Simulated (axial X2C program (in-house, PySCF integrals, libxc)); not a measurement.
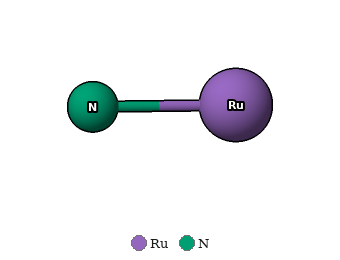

*The molecule at the reference distance of 1.516 Å.*

## Relativistic diatomic calculation, with input and output: RuN⁺

RuN⁺. The reference is closed-shell RuN⁺; the roots are vertical excitation energies. The distance is the PBE0 minimum at charge 1. Computed at this level: EOM-EE-CCSD, two-component X2C with atomic mean-field Coulomb and Gaunt terms, Ru dyall-acv3z, N dyall-av3z (cores contracted) (axial X2C program (in-house, PySCF integrals, libxc)).

**Input file**
```
{"zs": [44, 7], "q": 1, "bas": ["dyall-acv3z", "dyall-av3z"], "r0": 1.74, "eom": "ee", "thr": -2.0, "nmax": 88}
```

The line is the task of a batch: nuclear charges, charge, bases, a first guess of the distance and further settings. This report covers the levels named above. The log is that of the reference distance 1.516 Å.

The run was one of a batch that the task file lists, launched with:
```bash
python <driver script> task.json out
```

**The program's output**
```
two-component X2C + atomic mean field  HF
basis functions 216  fitting functions 1023  grid points 5069
iter        total energy     max residual
   1      -4580.300901620     2.67e-01
   2      -4580.325251729     1.04e-02
   3      -4580.323270121     1.66e-02
   4      -4580.327348406     3.12e-03
   5      -4580.327501661     9.73e-04
   6      -4580.327531871     7.72e-04
   7      -4580.327548612     4.67e-04
   8      -4580.327563313     1.83e-04
   9      -4580.327571694     8.88e-05
  10      -4580.327573399     6.76e-05
  11      -4580.327574270     4.51e-05
  12      -4580.327574831     1.64e-05
  13      -4580.327574904     5.52e-06
  14      -4580.327574909     3.41e-06
  15      -4580.327574912     2.57e-06
  16      -4580.327574913     1.03e-06
converged
one-electron -6513.44714981  Coulomb 1966.52909331  exact exchange -138.67941455  xc functional 0.00000000  nuclear repulsion 107.51093731  atomic mean-field constant -2.24104119
correlated 12  virtual 310  natural virtual 88  E(MP2) -0.574711292  MP2 remainder -0.073584407
iter   CCSD correlation   residual
   1     -0.378218928   3.97e-01
   2     -0.426785922   2.10e-01
   3     -0.429263136   3.61e-02
   4     -0.430561569   1.77e-02
   5     -0.431103016   5.30e-03
   6     -0.431035058   1.67e-03
   7     -0.430983617   9.14e-04
   8     -0.431003937   6.21e-04
   9     -0.431010056   4.11e-04
  10     -0.431008193   2.01e-04
  11     -0.431010489   7.78e-05
  12     -0.431008246   3.85e-05
  13     -0.431008676   1.55e-05
  14     -0.431008822   5.78e-06
  15     -0.431008664   2.80e-06
  16     -0.431008790   1.31e-06
  17     -0.431008751   5.80e-07
  18     -0.431008763   2.85e-07
(T) -0.02476617911580241  T1 0.0384  D1 0.0582  max T2 0.057
EOM-EE-CCSD roots
2*Omega      energy/Eh   energy/eV  one-particle weight
    0       0.08899609      2.4217      0.953
    0       0.08925566      2.4288      0.953
    0       0.19539029      5.3168      0.967
    0       0.22748876      6.1903      0.942
    0       0.22753218      6.1915      0.942
    2       0.06455261      1.7566      0.953
    2       0.08249287      2.2447      0.953
    2       0.11442183      3.1136      0.940
    2       0.19547675      5.3192      0.967
    4       0.05935411      1.6151      0.953
    4       0.07602375      2.0687      0.953
    4       0.08470638      2.3050      0.951
    6       0.05542938      1.5083      0.954
```

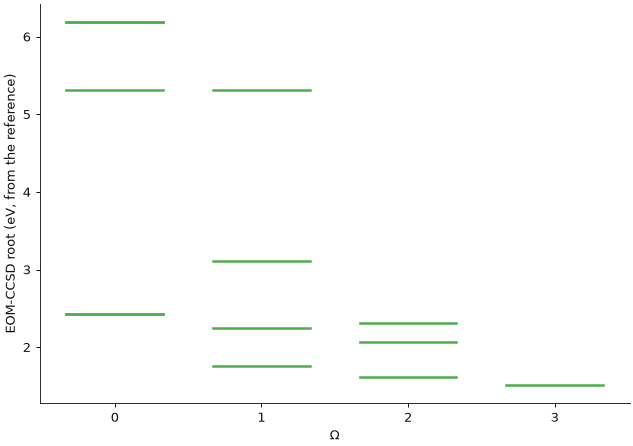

*EOM-CCSD roots by Ω at 1.52 Å.*

The lowest has Ω = 3 and lies at 1.508 eV, with one-particle weight 0.95.

**Key numbers**

- outcome: converged
- HF energy of the reference RuN⁺: −4580.32757 hartree
- MP2 energy of the reference RuN⁺: −4580.90229 hartree
- CCSD energy of the reference RuN⁺ (with the MP2 share of the virtual spinors left out of the coupled-cluster step): −4580.83217 hartree
- CCSD(T) energy of the reference RuN⁺: −4580.85693 hartree
- T1 diagnostic (spinor form; for a closed shell √2 times the usual value): 0.038
- hardware: 1 thread of AMD EPYC (Zen 5), 32 GiB of memory available, shared host
- wall time: 23 s
- peak memory: 0.75 GiB
